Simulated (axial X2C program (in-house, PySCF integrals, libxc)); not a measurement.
## Run report: KNa⁺, relativistic diatomic calculation

- system: KNa⁺. The reference is closed-shell KNa; the roots are the vertical energies to take an electron from it, which leaves states of KNa⁺. The distance is the PBE0 minimum at charge 0.
- method: EOM-IP-CCSD, two-component X2C with atomic mean-field Coulomb and Gaunt terms, K dyall-cv3z, Na dyall-cv3z (cores contracted) (axial X2C program (in-house, PySCF integrals, libxc))

## Input
```
{"zs": [19, 11], "q": 1, "bas": ["dyall-cv3z", "dyall-cv3z"], "r0": 3.51, "eom": "ip", "rq": 0, "thr": -2.0, "nmax": 95, "grid": [1, 0.96, 1.045, 0.92, 1.09, 1.15]}
```

The line is the task of a batch: nuclear charges, charge, bases, a first guess of the distance and further settings. This report covers the levels named above. The log is that of the reference distance 3.536 Å.

Hardware: 1 thread of Arm Neoverse N1, 24 GiB of memory available, shared host.

The run was one of a batch that the task file lists, launched with:
```bash
python <driver script> task.json out
```

## Output
```
two-component X2C + atomic mean field  HF
basis functions 170  fitting functions 690  grid points 5091
iter        total energy     max residual
   1       -763.378401304     1.75e-01
   2       -763.402586737     4.94e-03
   3       -763.402979386     1.71e-03
   4       -763.403020202     6.88e-04
   5       -763.403023267     1.80e-04
   6       -763.403023502     3.77e-05
   7       -763.403023525     1.50e-05
   8       -763.403023527     1.80e-06
converged
one-electron -1117.62574772  Coulomb 369.98273390  exact exchange -46.90910081  xc functional 0.00000000  nuclear repulsion 31.27772542  atomic mean-field constant -0.12863432
correlated 18  virtual 260  natural virtual 84  E(MP2) -0.526546014  MP2 remainder -0.077193983
iter   CCSD correlation   residual
   1     -0.469756656   1.38e-01
   2     -0.478988962   6.03e-02
   3     -0.478457204   1.53e-02
   4     -0.478223704   4.59e-03
   5     -0.478224726   1.20e-03
   6     -0.478217953   4.23e-04
   7     -0.478220737   1.59e-04
   8     -0.478221744   6.71e-05
   9     -0.478221356   2.94e-05
  10     -0.478221427   1.03e-05
  11     -0.478221337   2.43e-06
  12     -0.478221344   8.89e-07
(T) -0.008667742765817376  T1 0.0126  D1 0.0356  max T2 0.158
EOM-IP-CCSD roots
2*Omega      energy/Eh   energy/eV  one-particle weight
    1       0.16296369      4.4345      0.925
    1       0.26640994      7.2494      0.000
    1       0.26772316      7.2851      0.003
    1       0.31299871      8.5171      0.076
    3       0.26659253      7.2544      0.000
    3       0.39397699     10.7207      0.000
    3       0.40952112     11.1436      0.000
    5       0.39415843     10.7256      0.000
```

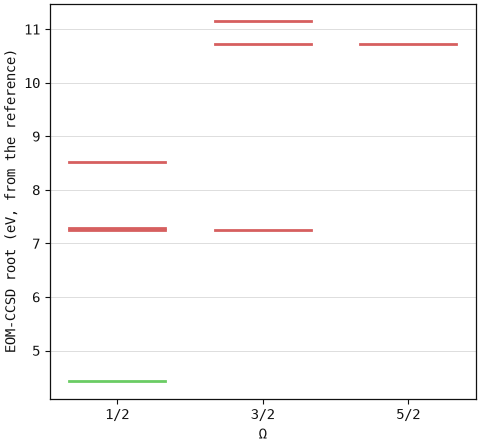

Fig. 1: EOM-CCSD roots by Ω at 3.54 Å; roots whose one-particle weight is under 0.8 have the second colour. The lowest has Ω = 1/2 and lies at 4.434 eV, with one-particle weight 0.92. 7 of the 8 roots are less well described at this level.

## Results in brief

| quantity | value |
| --- | --- |
| outcome | converged |
| HF energy of the reference KNa | −763.40302 hartree |
| MP2 energy of the reference KNa | −763.92957 hartree |
| CCSD energy of the reference KNa (with the MP2 share of the virtual spinors left out of the coupled-cluster step) | −763.95844 hartree |
| CCSD(T) energy of the reference KNa | −763.96711 hartree |
| T1 diagnostic (spinor form; for a closed shell √2 times the usual value) | 0.013 |
| wall time | 19 s |
| peak memory | 1 GiB |
